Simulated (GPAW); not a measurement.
# Run report: PH2, geometry relaxation

The run: geometry relaxation of PH2, multiplicity 2, SMILES [PH2]. Method and program: PBEsol/plane waves, UKS, dispersion D4, scalar-relativistic datasets (GPAW 26.7.0).

The geometry comes from this level: GFN2-xTB.

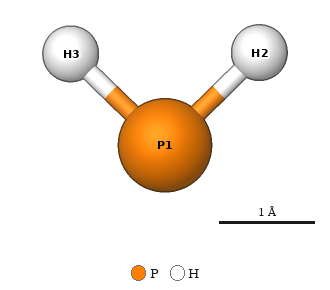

Fig. 1: The structure as given in the input (ball-and-stick view, seen on its broad side; atoms are numbered from 1 in the order of the input). Bond lengths as drawn: H–P 1.39 Å.

Results in brief

- outcome: converged
- energy relative to the program's reference atoms: −10.8872 eV
- dispersion energy: −0.000181 hartree
- largest force: 0.030 eV/Å
- dipole moment: 0.54 D
- hardware: 1 thread of Arm Neoverse V2, 24 GiB of memory available, shared host
- wall time: 64 s
- peak memory: 0.7 GiB

Notes

Further notes kept with the run: datasets made with stock radii, not tested.

Input file (molecule.py)
```python
from ase import Atoms
from ase.calculators.mixing import SumCalculator
from ase.io import write
from ase.optimize import LBFGS
from dftd4.ase import DFTD4
from gpaw import GPAW, PW, setup_paths
from gpaw.atom.configurations import parameters
from gpaw.atom.generator import Generator

# Set up the molecule
mol = Atoms(['P', 'H', 'H'],
    positions=[[  0.514470,  -0.302750,   0.252680],
               [  0.111510,   1.027360,   0.172420],
               [ -0.625980,  -0.724620,  -0.425100]])
mol.center(vacuum=5.0)
mol.set_initial_magnetic_moments([1.0, 0.0, 0.0])

# Generate the setups first
for symbol in ['H', 'P']:
    Generator(symbol, xcname='PBEsol', scalarrel=True, nofiles=True, txt=None).run(**parameters[symbol])
setup_paths.insert(0, '.')

# Ground state
calc = GPAW(mode={'name': 'pw', 'ecut': 500},
            occupations={'name': 'fermi-dirac', 'width': 0.0, 'fixmagmom': True},
            symmetry='off',
            xc='PBEsol',
            maxiter=120,
            txt='molecule.txt')
mol.calc = SumCalculator([DFTD4(method='PBEsol'), calc])

opt = LBFGS(mol, trajectory='molecule.traj')
converged = opt.run(fmax=0.03, steps=100)
print('Converged:', converged)
print(f'Final energy: {mol.get_potential_energy():.5f} eV')
print(f'r(H2-P0) = {mol.get_distance(2, 0):.4f} Ang')
print(f'r(H1-P0): {mol.get_distance(1, 0):.4f} Ang')
write('relaxed.xyz', mol)
```

Command:
```bash
OMP_NUM_THREADS=1 python molecule.py
```

Output
```
Step     Time          Energy          fmax
LBFGS:    0 00:00:00      -10.842839        1.409331
LBFGS:    1 00:00:10      -10.880571        0.480869
LBFGS:    2 00:00:20      -10.886628        0.070706
LBFGS:    3 00:00:27      -10.886780        0.047442
LBFGS:    4 00:00:35      -10.886926        0.055669
LBFGS:    5 00:00:42      -10.887123        0.058749
LBFGS:    6 00:00:50      -10.887218        0.029816
Converged: True
Final energy: -10.88722 eV
r(H2-P0) = 1.4395 Ang
r(H1-P0): 1.4396 Ang
```

Trajectory as extended XYZ (Å, eV, eV/Å), 7 frames, from step=0 to step=6
```
3
Properties=species:S:1:pos:R:3:forces:R:3 step=0 energy=-10.84284
P     6.1405    5.4219    5.6778    1.1185  -0.6582   0.5494
H     5.7375    6.7520    5.5975   -0.3037   0.9363  -0.0676
H     5.0000    5.0000    5.0000   -0.8150  -0.2779  -0.4818
3
Properties=species:S:1:pos:R:3:forces:R:3 step=1 energy=-10.88057
P     6.1564    5.4125    5.6856    0.3816  -0.2247   0.1875
H     5.7332    6.7654    5.5966   -0.0886   0.3557  -0.0108
H     4.9884    4.9960    4.9931   -0.2935  -0.1308  -0.1768
3
Properties=species:S:1:pos:R:3:forces:R:3 step=2 energy=-10.88663
P     6.1649    5.4075    5.6898    0.0114  -0.0068   0.0057
H     5.7312    6.7733    5.5963    0.0202   0.0653   0.0183
H     4.9818    4.9931    4.9892   -0.0320  -0.0583  -0.0239
3
Properties=species:S:1:pos:R:3:forces:R:3 step=3 energy=-10.88678
P     6.1655    5.4071    5.6901   -0.0245   0.0144  -0.0120
H     5.7314    6.7747    5.5966    0.0290   0.0320   0.0196
H     4.9810    4.9921    4.9886   -0.0043  -0.0466  -0.0073
3
Properties=species:S:1:pos:R:3:forces:R:3 step=4 energy=-10.88693
P     6.1654    5.4072    5.6900   -0.0442   0.0259  -0.0217
H     5.7322    6.7764    5.5972    0.0304   0.0065   0.0176
H     4.9803    4.9903    4.9881    0.0138  -0.0325   0.0042
3
Properties=species:S:1:pos:R:3:forces:R:3 step=5 energy=-10.88712
P     6.1642    5.4079    5.6894   -0.0467   0.0274  -0.0229
H     5.7342    6.7792    5.5986    0.0219  -0.0170   0.0103
H     4.9796    4.9868    4.9873    0.0245  -0.0103   0.0125
3
Properties=species:S:1:pos:R:3:forces:R:3 step=6 energy=-10.88722
P     6.1626    5.4088    5.6887   -0.0237   0.0139  -0.0116
H     5.7357    6.7807    5.5996    0.0083  -0.0155   0.0030
H     4.9795    4.9844    4.9870    0.0153   0.0016   0.0087
```

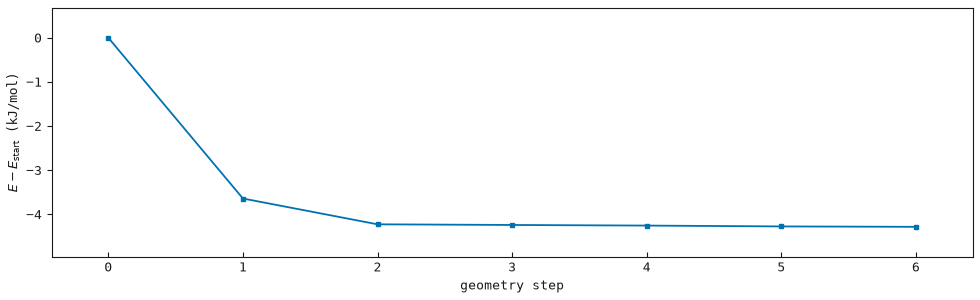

Fig. 2: Progress of the relaxation, step by step (steps are counted from 0).

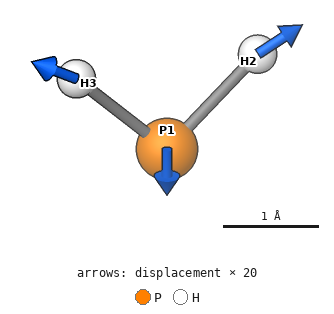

Fig. 3: The starting structure with the displacements as blue arrows, magnified 20 times (ball-and-stick view, seen at a tilt). The two geometries are laid on each other by the best rigid fit. The energy falls by 4.28 kJ/mol in 6 geometry steps. The largest force component goes from 1.1 to 0.024 eV/Å. The largest moves after the best rigid fit, 0.029 Å, are those of H2 and H3. By element the largest moves are H 0.029 Å, P 0.028 Å. Among the contacts that change: P1–H2 1.392 → 1.440 Å. (Atoms are counted from 1 in the order of the input.)
